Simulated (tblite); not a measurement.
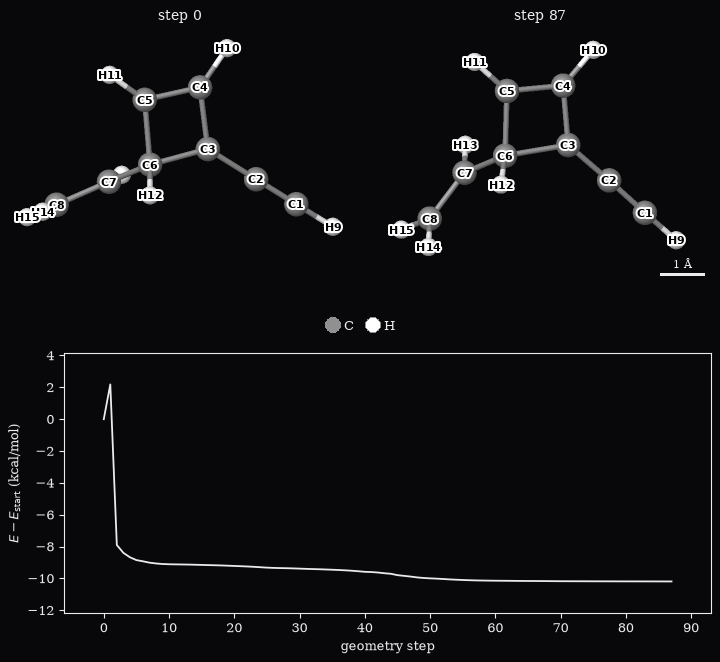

First and last geometry of a relaxation of C8H7 (multiplicity 2), with the history of the run. A ball-and-stick model, seen at a tilt.

The calculation used GFN2-xTB geometry optimisation, gas phase in tblite 0.8.0. 

Q: Read the history and describe the run.

A: It converged. After 87 geometry steps the energy has fallen by 10.2 kcal/mol. The atom that moves furthest after the best rigid fit is H14 (1.05 Å). By element the largest moves are H 1.05 Å, C 0.47 Å. Among the contacts that change: C3–C6 1.439 → 1.539 Å, C3–C4 1.496 → 1.414 Å, C2–C3 1.417 → 1.364 Å, C1–C2 1.183 → 1.213 Å. Bond angles that change, for instance: C2–C3–C4 132.2° → 137.2°, C3–C4–C5 89.8° → 94.0°, C6–C7–C8 120.5° → 124.3°. Among other motions, torsion angles change about C6–C7 by about 40°.

Timing: the GFN2-xTB geometry optimisation behind this (15 atoms in its input) needed 0.49 s (wall time) on one thread of Arm Neoverse V1, with a peak memory of 0.18 GiB. The host was shared, so the time is rough.
